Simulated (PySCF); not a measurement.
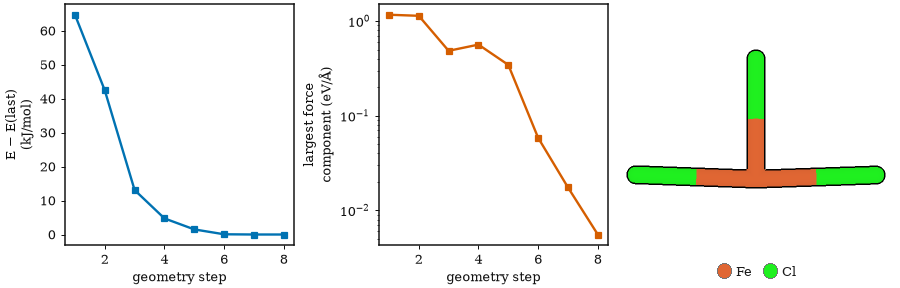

Beside the plot: the molecule at the start.

History of a geometry optimisation. The start has point group C2v, which is kept. A held symmetry can leave a saddle point.

The run: FeCl3 molecule, multiplicity 4, by PySCF, UKS-based B3LYP, Fe def2-SVP, Cl def2-SVP; non-relativistic Hamiltonian; density fitting.

**How did the optimisation end?**

The optimisation met its thresholds at geometry 8, counting the start as the first. The energy fell by about 65 kJ/mol from the first step to the last. The largest force component goes from about 1.2 eV/Å at the start to 6 × 10⁻³ eV/Å at the end.

**By which step was nine tenths of the energy gained?**

By step 4 of 8.

The PySCF run behind this (4 atoms in its input) took 15 s (wall time) on 4 threads (processor not recorded).
